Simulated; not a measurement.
# States layer by layer in Ge(111)-(1x1)-Sb, top site, H below

The density of states of Ge(111)-(1x1)-Sb, top site, H below, projected onto the atoms of each layer (PBE, 12 × 12 k-points in the plane). Symbols along the top name the layers, the dashed line is the Fermi level. The brightest or darkest 1 % of values share one colour.

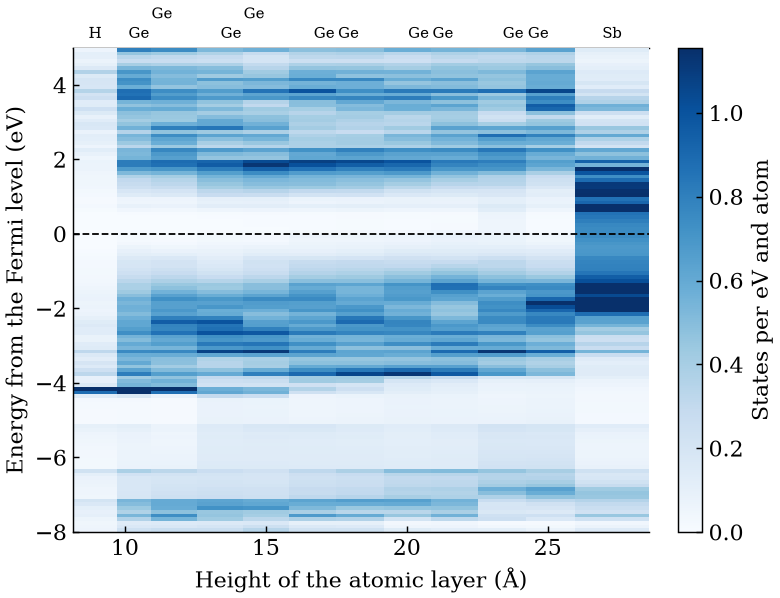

Within 1 eV of the Fermi level the Sb layer at 27.3 Å has the most states, 0.83 per eV and atom, and the H layer at 8.9 Å the fewest, 0.01. Spin–orbit coupling is left out.

Unless a measurement is named, the values are calculated.

The run (SCF, bands and DOS, PBE, Ge10SbH, 12 atoms, k-mesh 12×12×1, cutoff 420 eV) took 3 min on 4 threads of Arm Neoverse V1, shared host.
